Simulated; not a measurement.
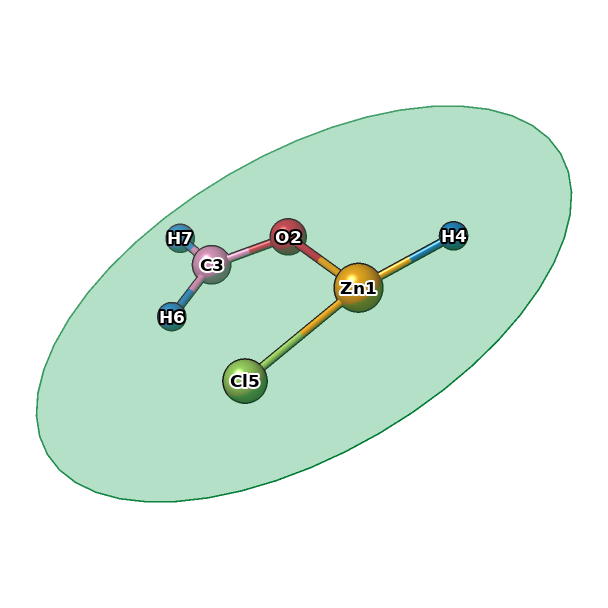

A disc through the centre of mass is drawn in. Atoms fade into the background with distance from the viewer. The geometry was computed by an optimisation with PBE0-D4/def2-TZVP.

### Is the plane of the disc a mirror plane of the structure?

Yes. The reflection leaves Zn1, O2, C3, H4, Cl5, H6, H7 in place. The point group is Cs.

Cost: the PBE0-D4/def2-TZVP run behind this (7 atoms in its input) took 1.7 min of wall time on 4 threads of Arm Neoverse V2. The host was shared, so the time is rough. The program was a development build.
